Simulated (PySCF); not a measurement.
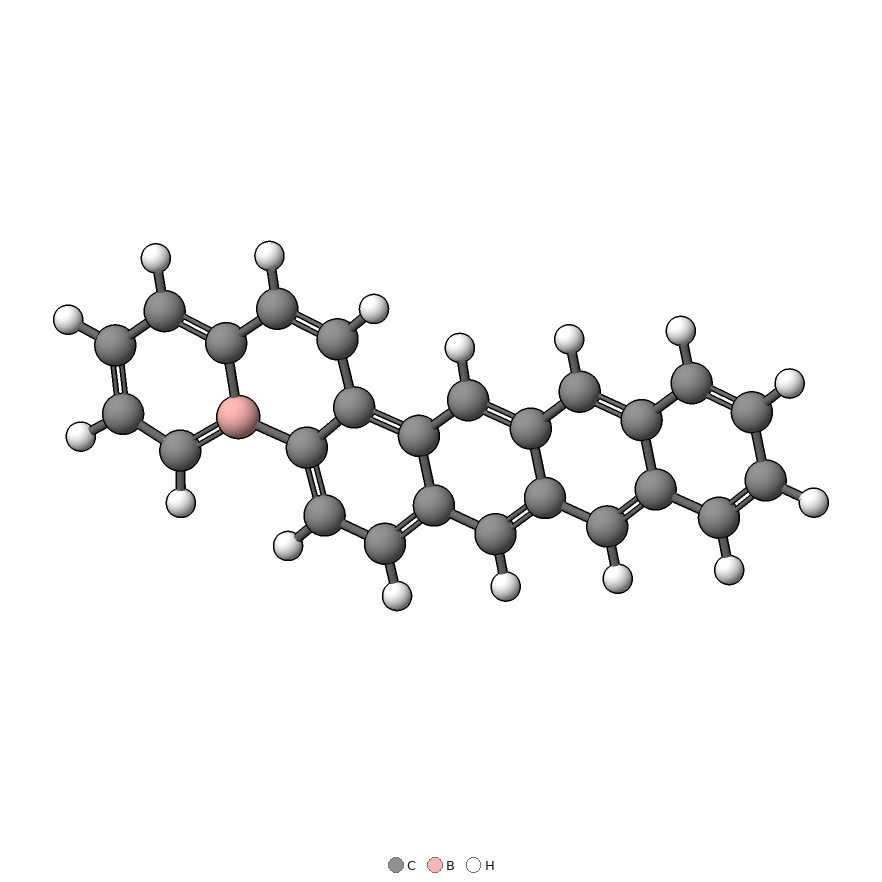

Charge −1, singlet. The geometry was computed by an optimisation with GFN2-xTB. No frequency run is at hand to confirm it as a minimum. Method: KT3/pcSseg-1, gas phase (PySCF 2.14.0).

Q: Estimate the HOMO energy (Kohn–Sham orbital).

A: −1.20 eV.

Q: What is the LUMO energy (Kohn–Sham orbital)?

A: −0.07 eV.

The geometry is semi-empirical. Around B such bond lengths and angles can be off by a tenth of an ångström or more and by several degrees, and values that hang on the shape move with them.

Cost: the KT3/pcSseg-1 NMR shielding run behind this (42 atoms in its input) took 34 s of wall time on 2 threads of Intel Xeon Platinum 8488C, with a peak memory of 1.2 GiB. The host was shared, so the time is rough.
